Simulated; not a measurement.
# interstitial O in Cd: molecular dynamics, part 2 of 3

Purpose: to see whether the interstitial stays in its void or moves on. The start is relaxed first. Runs: 300 steps of 1 fs at constant energy, with velocities drawn for 3000 K; 300 steps of 1 fs under a Langevin thermostat at 2100 K. The host cell (hcp) has 12 atoms; the extra atom is the last.

DFT PBE, plane waves, PAW, scalar-relativistic, no spin polarisation. The steps go on from the part before.

**5. What the atoms did**

One step in 22; energies are changes from step 0; msd is the mean square displacement from the start, the centre of mass held:

| time (fs) | T (K) | potential energy change (meV/atom) | total energy change (meV/atom) | msd Cd (Å²) | msd O (Å²) |
| --- | --- | --- | --- | --- | --- |
| 0.0 | 3000 | 0.0 | 0.00 | 0.000 | 0.000 |
| 22.0 | 2373 | 74.8 | 0.02 | 0.027 | 0.235 |
| 44.0 | 1465 | 183.2 | 0.04 | 0.091 | 0.453 |
| 66.0 | 1270 | 206.5 | 0.03 | 0.160 | 0.392 |
| 88.0 | 1667 | 159.0 | 0.02 | 0.223 | 0.331 |
| 110.0 | 1909 | 130.1 | 0.02 | 0.296 | 0.472 |
| 132.0 | 1726 | 152.0 | 0.03 | 0.392 | 0.649 |
| 154.0 | 1419 | 188.6 | 0.02 | 0.508 | 0.626 |
| 176.0 | 1139 | 222.1 | 0.04 | 0.628 | 0.623 |
| 198.0 | 1434 | 186.9 | 0.03 | 0.738 | 0.673 |
| 220.0 | 1777 | 146.0 | 0.02 | 0.850 | 0.602 |
| 242.0 | 1487 | 180.5 | 0.01 | 0.978 | 0.525 |
| 264.0 | 1035 | 234.5 | 0.04 | 1.105 | 0.674 |
| 286.0 | 1551 | 172.9 | 0.02 | 1.218 | 0.962 |
| 300.0 | 1742 | 150.1 | 0.02 | 1.293 | 1.159 |

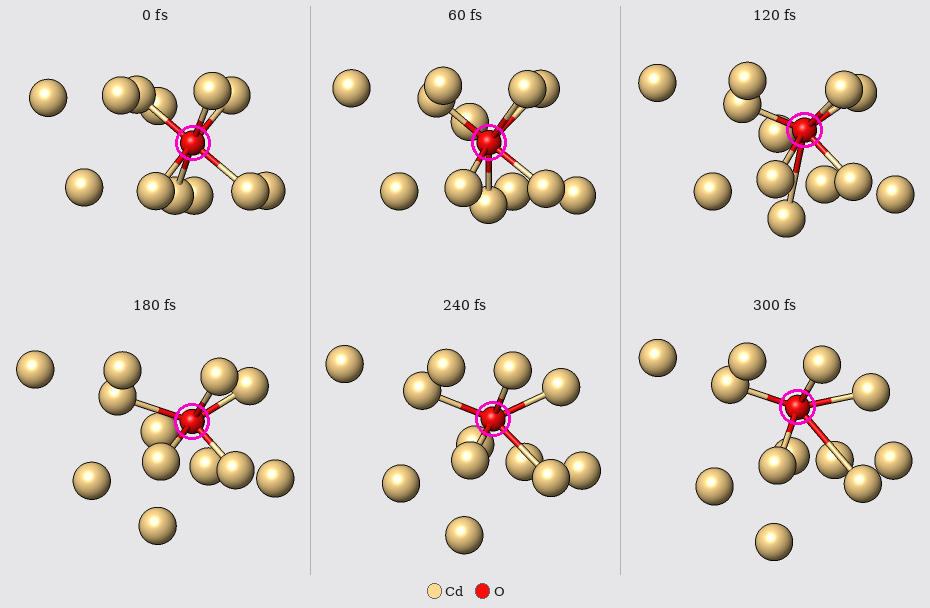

The system at six times, viewed from a free direction. Each atom of the cell is drawn once, at one copy chosen for all pictures, so bonds across the cell's faces may be missing. Atoms are followed across the cell's faces. Sticks are the contacts of the first frame, kept unless stretched by 40 %.

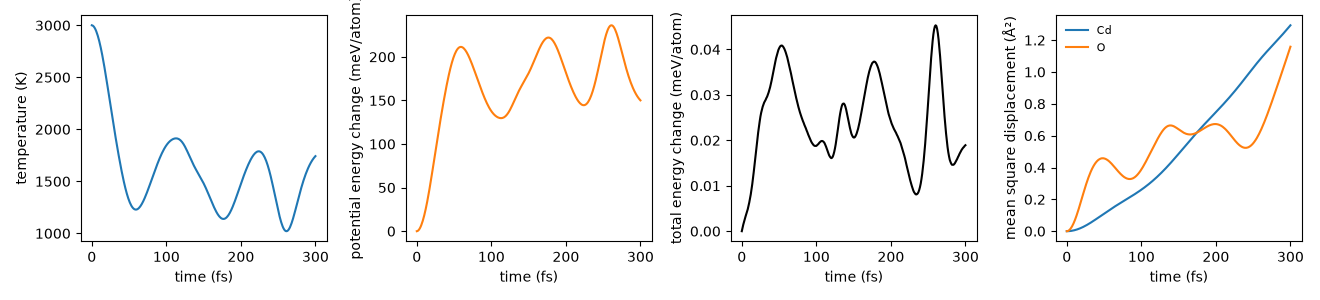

Traces against time; each panel has its own scale.

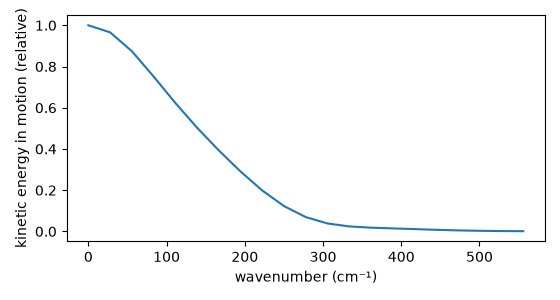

Power spectrum of the mass-weighted velocities; a run of 300 fs resolves no finer than about 220 cm⁻¹.

**6. Positions and forces**

Extended XYZ, with forces in eV/Å:

```xyz
13
Lattice="5.960 0.000 0.000 -4.470 7.742 0.000 0.000 0.000 5.620" Properties=species:S:1:pos:R:3:forces:R:3 pbc="T T T" time_fs=38.0 T=1674 dE=2.0580
Cd    0.024    0.123   -0.120   -0.269   -0.119    0.588
Cd   -0.154    1.439    2.958    0.793    2.174   -0.514
Cd   -1.757    2.580    0.091    1.817   -0.621    0.305
Cd   -1.674    4.408    2.414    0.811   -0.087    0.212
Cd   -2.924    4.938   -0.282    1.697    0.855   -0.649
Cd   -2.908    7.242    2.838    0.338   -0.908    0.336
Cd    2.937   -0.076   -0.023    0.339   -0.207    0.388
Cd    3.194    1.699    2.989   -1.254    1.246   -0.485
Cd    1.525    2.584   -0.039   -1.242   -0.686    0.582
Cd    1.492    4.278    3.134   -0.645   -0.300   -1.302
Cd    0.324    5.162   -0.071   -1.786    0.203    0.655
Cd   -0.171    6.921    2.978    0.425   -1.457   -0.283
O     2.166    5.980    1.376   -1.023   -0.093    0.166
13
Lattice="5.960 0.000 0.000 -4.470 7.742 0.000 0.000 0.000 5.620" Properties=species:S:1:pos:R:3:forces:R:3 pbc="T T T" time_fs=75.0 T=1412 dE=2.4641
Cd    0.018    0.159   -0.015   -0.307   -0.492    0.686
Cd   -0.215    1.392    3.106    0.648    2.106   -0.581
Cd   -1.814    2.513    0.190    1.538   -1.087    0.543
Cd   -1.756    4.519    2.120    0.565   -0.050    0.638
Cd   -2.752    4.861   -0.494    0.950    1.385   -0.375
Cd   -2.869    7.445    2.767    0.267   -1.755   -0.555
Cd    2.917   -0.187   -0.065    0.286   -0.110    0.484
Cd    3.254    1.803    3.138   -1.532    1.189   -0.595
Cd    1.427    2.527   -0.082   -0.711   -0.091    0.549
Cd    1.424    4.291    3.155   -0.697   -0.452   -1.246
Cd    0.511    5.219    0.040   -1.714    0.016    0.282
Cd   -0.224    6.775    2.989    0.576   -0.654   -0.189
O     2.071    5.855    1.500    0.132   -0.005    0.359
13
Lattice="5.960 0.000 0.000 -4.470 7.742 0.000 0.000 0.000 5.620" Properties=species:S:1:pos:R:3:forces:R:3 pbc="T T T" time_fs=112.0 T=1913 dE=1.6865
Cd   -0.023    0.137    0.162   -0.078   -0.899    0.038
Cd   -0.201    1.578    3.188    0.191    0.461   -0.554
Cd   -1.705    2.335    0.344   -0.202   -0.009    0.123
Cd   -1.776    4.620    1.897   -0.141   -0.467    0.629
Cd   -2.474    4.924   -0.753   -0.219   -0.280   -0.625
Cd   -2.801    7.470    2.651   -0.145   -0.310    0.058
Cd    2.930   -0.304   -0.055    0.125    0.620    0.141
Cd    3.147    2.039    3.222   -0.556    0.211   -0.296
Cd    1.254    2.463   -0.061    0.674    0.869    0.470
Cd    1.277    4.236    3.055   -0.468   -1.408    0.595
Cd    0.509    5.275    0.175   -0.174   -0.448   -0.494
Cd   -0.211    6.560    2.983    0.623    1.105    0.374
O     2.030    5.747    1.790    0.370    0.556   -0.459
13
Lattice="5.960 0.000 0.000 -4.470 7.742 0.000 0.000 0.000 5.620" Properties=species:S:1:pos:R:3:forces:R:3 pbc="T T T" time_fs=150.0 T=1481 dE=2.3565
Cd   -0.067    0.015    0.348    0.628   -0.354   -0.566
Cd   -0.171    1.823    3.206   -0.890   -1.493   -0.253
Cd   -1.611    2.148    0.520   -1.211    0.686   -0.171
Cd   -1.812    4.667    1.737   -0.591   -0.558   -0.061
Cd   -2.206    4.966   -1.085   -0.599   -0.817    0.079
Cd   -2.729    7.473    2.551    0.100    0.756    0.953
Cd    2.957   -0.352   -0.029   -0.146    0.938   -0.240
Cd    2.976    2.303    3.273    0.959   -1.064    0.100
Cd    1.148    2.487    0.021    1.067    0.399    0.534
Cd    1.081    4.064    2.983    0.160    1.075    0.026
Cd    0.472    5.276    0.255    0.423   -0.821   -0.765
Cd   -0.123    6.461    3.017    0.489    1.667    0.492
O     2.107    5.750    1.869   -0.389   -0.416   -0.128
13
Lattice="5.960 0.000 0.000 -4.470 7.742 0.000 0.000 0.000 5.620" Properties=species:S:1:pos:R:3:forces:R:3 pbc="T T T" time_fs=188.0 T=1239 dE=2.7314
Cd   -0.041   -0.145    0.471    0.641    0.637   -0.660
Cd   -0.247    1.880    3.200   -1.078   -2.744    0.513
Cd   -1.650    2.035    0.673   -0.709    0.489   -0.521
Cd   -1.915    4.656    1.568   -0.332    0.105   -0.809
Cd   -2.007    4.920   -1.401   -0.418   -0.183    1.261
Cd   -2.645    7.559    2.562   -0.127   -0.017    0.818
Cd    2.966   -0.296   -0.030   -0.391    0.127   -0.459
Cd    2.908    2.446    3.335    0.949   -1.316    0.397
Cd    1.166    2.555    0.163    0.687   -0.656    0.081
Cd    0.902    4.013    2.923    0.212    1.775    0.322
Cd    0.468    5.182    0.233   -0.296   -0.457   -1.210
Cd    0.027    6.563    3.108    0.392    1.546    0.194
O     1.986    5.507    1.808    0.469    0.695    0.073
13
Lattice="5.960 0.000 0.000 -4.470 7.742 0.000 0.000 0.000 5.620" Properties=species:S:1:pos:R:3:forces:R:3 pbc="T T T" time_fs=225.0 T=1788 dE=1.8806
Cd    0.053   -0.236    0.511   -0.098    0.865   -0.872
Cd   -0.424    1.653    3.245    0.969    0.070    0.518
Cd   -1.769    1.985    0.764    0.260    0.315   -0.555
Cd   -2.051    4.648    1.320   -0.184    0.281   -0.399
Cd   -1.865    4.851   -1.579   -0.387    0.344    0.696
Cd   -2.577    7.642    2.667    0.007   -0.279    0.490
Cd    2.932   -0.224   -0.083   -0.306   -0.510   -0.325
Cd    2.939    2.440    3.438   -0.580   -0.280    0.196
Cd    1.267    2.550    0.317    0.249   -1.041    0.118
Cd    0.754    4.146    2.894    0.338   -0.254   -0.001
Cd    0.445    5.043    0.087    0.040    0.427   -0.192
Cd    0.217    6.835    3.222   -0.024    0.059    0.101
O     2.071    5.735    1.830   -0.284    0.002    0.227
13
Lattice="5.960 0.000 0.000 -4.470 7.742 0.000 0.000 0.000 5.620" Properties=species:S:1:pos:R:3:forces:R:3 pbc="T T T" time_fs=262.0 T=1022 dE=3.0685
Cd    0.137   -0.229    0.449   -0.639    0.330   -0.425
Cd   -0.488    1.486    3.348    2.384    5.567    0.138
Cd   -1.859    1.972    0.797    1.149    0.118    0.086
Cd   -2.214    4.677    1.033   -0.546    0.602    0.741
Cd   -1.776    4.819   -1.681   -1.101    0.435   -0.484
Cd   -2.511    7.690    2.822   -0.160   -0.704   -0.527
Cd    2.866   -0.208   -0.169    0.178   -0.772    0.358
Cd    2.918    2.401    3.562   -0.731    0.577   -0.149
Cd    1.390    2.436    0.487   -0.622   -0.192    0.396
Cd    0.649    4.267    2.859    0.807   -0.822   -0.900
Cd    0.428    4.941   -0.081    0.527    0.292    0.856
Cd    0.385    7.050    3.347   -1.515   -5.149   -0.079
O     2.032    5.959    2.030    0.268   -0.282   -0.008
13
Lattice="5.960 0.000 0.000 -4.470 7.742 0.000 0.000 0.000 5.620" Properties=species:S:1:pos:R:3:forces:R:3 pbc="T T T" time_fs=300.0 T=1742 dE=1.9511
Cd    0.146   -0.177    0.337   -0.884   -0.300    0.400
Cd   -0.323    1.794    3.473    0.164    0.022    0.096
Cd   -1.818    1.974    0.837    1.140    0.069    0.341
Cd   -2.441    4.770    0.815   -0.106   -0.013    0.551
Cd   -1.809    4.835   -1.834   -0.846    0.163   -0.577
Cd   -2.464    7.663    2.918   -0.301   -0.204   -1.320
Cd    2.824   -0.278   -0.209    0.861   -0.272    1.143
Cd    2.815    2.418    3.675   -0.142    0.300   -0.193
Cd    1.449    2.293    0.707   -0.763    0.308    0.367
Cd    0.633    4.292    2.720    0.728   -0.741   -1.086
Cd    0.466    4.869   -0.158    0.210   -0.249    1.006
Cd    0.425    6.850    3.463   -0.160    0.952   -0.539
O     2.202    5.961    2.239    0.098   -0.035   -0.188
```

Reading of run 1. The temperature starts at 3000 K and averages 1411 K in the second half, where it ranges from 1021 to 1789 K. About half is expected from a start at a minimum: kinetic energy passes into potential energy until both shares match. The total energy strays from its start by at most 0.05 meV/atom, under 0.1 % of the mean kinetic energy, which is good for a step of 1 fs. By the end 2 of 13 atoms (2 Cd) stand more than 1.67 Å from where they began, which a hop or a large turn of a group can both give. The interstitial O13 strays up to 1.09 Å from where this run began and ends 1.09 Å from it (the host's drift taken out).

**7. Run 2**

300 steps of 1 fs under a Langevin thermostat at 2100 K, starting from the last frame of an earlier run, with new velocities.

input.yaml

```yaml
crystal:
  lattice:
    - [5.96, 0.0, 0.0]
    - [-4.47, 7.742267, 0.0]
    - [0.0, 0.0, 5.62028]
  atoms:
    - { symbol: Cd, position: [0.00735806, -0.0228915, 0.05998857] }
    - { symbol: Cd, position: [0.1196036, 0.23167896, 0.61798836] }
    - { symbol: Cd, position: [-0.11389507, 0.25489518, 0.14891023] }
    - { symbol: Cd, position: [0.05259722, 0.61616423, 0.14497949] }
    - { symbol: Cd, position: [0.16479427, 0.62450415, -0.32625444] }
    - { symbol: Cd, position: [0.32890548, 0.98976768, 0.51912936] }
    - { symbol: Cd, position: [0.44688629, -0.03585022, -0.03727923] }
    - { symbol: Cd, position: [0.70645672, 0.31225381, 0.65384806] }
    - { symbol: Cd, position: [0.46516751, 0.29611015, 0.1258005] }
    - { symbol: Cd, position: [0.52190696, 0.55438726, 0.48391031] }
    - { symbol: Cd, position: [0.54984214, 0.62884492, -0.02805884] }
    - { symbol: Cd, position: [0.73487188, 0.88480844, 0.61623202] }
    - { symbol: O, position: [0.94687177, 0.76987943, 0.39839444] }
basis:
  ecutwfc: 420.0
kpoints:
  mp_grid: { grid: [3, 2, 3] }
hamiltonian:
  xc: pbe
scf:
  occupations: { method: fermi_dirac, width: 0.1 }
  lower_state_search: "off"
md:
  timestep: 1
  n_steps: 300
  ensemble: nvt_langevin
  temperature: 2100.0
  initial_velocities: maxwell_boltzmann
  seed: 546391
  friction: 0.005
```

The run is started by

```
$ dft run input.yaml --threads 4 --pin off --max-ram 10240MiB --backend cpu --events-out ev --progress --plain --runs-dir out
```

The log of the run, cut to the lines that bear on the results:

```text
Warning: md: disabling space-group detection — thermal motion breaks the input geometry's symmetry, so no spatial operation reduces the k-mesh or symmetrises the density; time reversal is kept, so that k and −k are solved as one point where they differ and the mesh holds both, and exact [...]
Warning: RAYON_NUM_THREADS=4 ignored (pool sized by the plan → 4); use --threads N
[...]
Pseudopotentials: kind: paw
Pseudopotential: Cd, paw, valence charge 20, recommended cutoff 420 eV (normal), Cd.paw
Pseudopotential: O, paw, valence charge 6, recommended cutoff 420 eV (normal), O.paw
[...]
md step     9: t =     9.00 fs  T =  1719.4 K  F+E_penalty+E_count = -99617.32144867 eV  E_kin = 2.889222 eV  (5 SCF iters)
[...]
md step    18: t =    18.00 fs  T =  1508.7 K  F+E_penalty+E_count = -99617.01847606 eV  E_kin = 2.535233 eV  (5 SCF iters)
[...]
md step    27: t =    27.00 fs  T =  1253.0 K  F+E_penalty+E_count = -99616.75090059 eV  E_kin = 2.105464 eV  (4 SCF iters)
[...]
md step    36: t =    36.00 fs  T =  1052.4 K  F+E_penalty+E_count = -99616.53961911 eV  E_kin = 1.768483 eV  (5 SCF iters)
md step    37: t =    37.00 fs  T =  1028.4 K  F+E_penalty+E_count = -99616.52166256 eV  E_kin = 1.728046 eV  (5 SCF iters)
```

**8. More of the same log: dynamics from the last frame of the run before**

Output, continued, cut to the lines that bear on the results:

```text
md step    38: t =    38.00 fs  T =  1050.1 K  F+E_penalty+E_count = -99616.50676125 eV  E_kin = 1.764642 eV  (4 SCF iters)
[...]
md step    61: t =    61.00 fs  T =  1304.4 K  F+E_penalty+E_count = -99616.53371397 eV  E_kin = 2.191888 eV  (4 SCF iters)
[...]
md step    84: t =    84.00 fs  T =  1980.6 K  F+E_penalty+E_count = -99617.28360104 eV  E_kin = 3.328188 eV  (5 SCF iters)
[...]
  atom   3  Cd    -0.76393901    -1.12300034     1.26595504
  atom   4  Cd     0.08109142    -0.50436443     0.05247778
  atom   5  Cd     3.77642335    -1.29818008     0.39107576
  atom   6  Cd    -0.83570273     0.58768491    -1.04538061
  atom   7  Cd     1.07705177    -0.94181770     0.24554447
  atom   8  Cd     0.59607420     0.02316207    -0.01692130
[...]
--- MD trajectory: 300 steps, t = 0.0 → 300.0 fs ---
  final state: T = 1929.5 K   F+E_penalty+E_count = -99615.45661743 eV   E_kin = 3.242248 eV
```

It took 16 min on 4 threads of Intel Xeon 6975P-C (Granite Rapids), shared host; peak memory 1.6 GiB.

**9. The trajectory**

The trajectory, every 16 steps (energies from step 0); msd is the mean square displacement from the start, the centre of mass held:

```csv
time (fs),T (K),potential energy change (meV/atom),msd O (Å²),msd Cd (Å²)
0.0,1938,0.0,0.000,0.000
16.0,1465,35.9,0.026,0.010
32.0,1214,72.4,0.085,0.034
48.0,1040,89.6,0.182,0.059
64.0,1465,71.2,0.310,0.091
80.0,1924,29.9,0.473,0.128
96.0,1953,10.2,0.640,0.173
112.0,2126,49.5,0.801,0.231
128.0,1316,98.1,1.095,0.298
144.0,1231,124.3,1.373,0.348
160.0,1462,141.1,1.865,0.381
176.0,1925,105.9,2.560,0.384
192.0,2831,34.7,3.394,0.377
208.0,2520,43.2,3.893,0.389
224.0,2670,2.5,3.308,0.436
240.0,2219,27.1,2.694,0.506
256.0,1660,97.4,2.449,0.586
272.0,1130,148.3,2.642,0.653
288.0,1533,166.1,3.392,0.689
300.0,1929,161.6,3.930,0.696
```

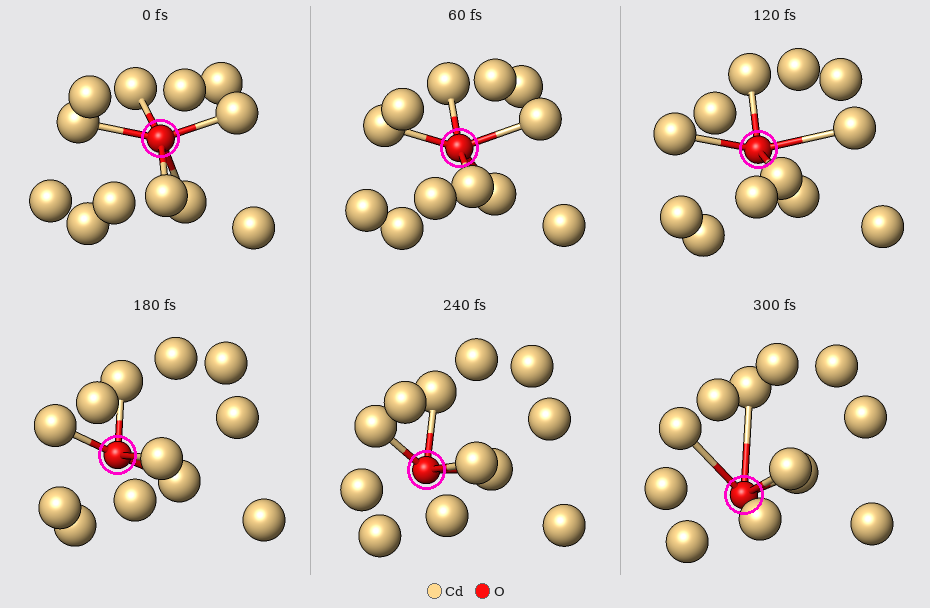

The system at six times, viewed from a free direction. Each atom of the cell is drawn once, at one copy chosen for all pictures, so bonds across the cell's faces may be missing. Atoms are followed across the cell's faces. Sticks are the contacts of the first frame, kept unless stretched by 40 %.

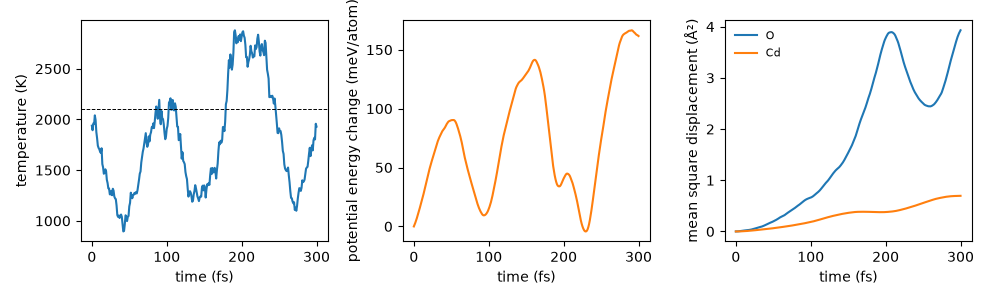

Traces against time; each panel has its own scale. The dashed line is the set temperature.

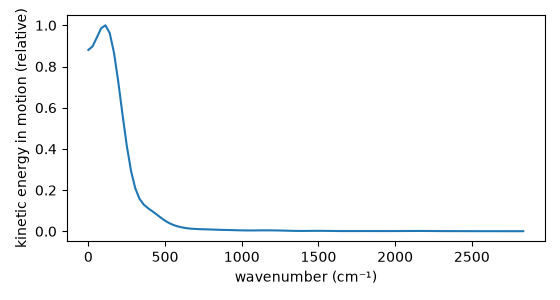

Power spectrum of the mass-weighted velocities; a run of 300 fs resolves no finer than about 220 cm⁻¹.

Maxima of the velocity power spectrum (cm⁻¹, relative height; resolution about 220 cm⁻¹): 110 (100).

(Part 2 of 3 ends here.)
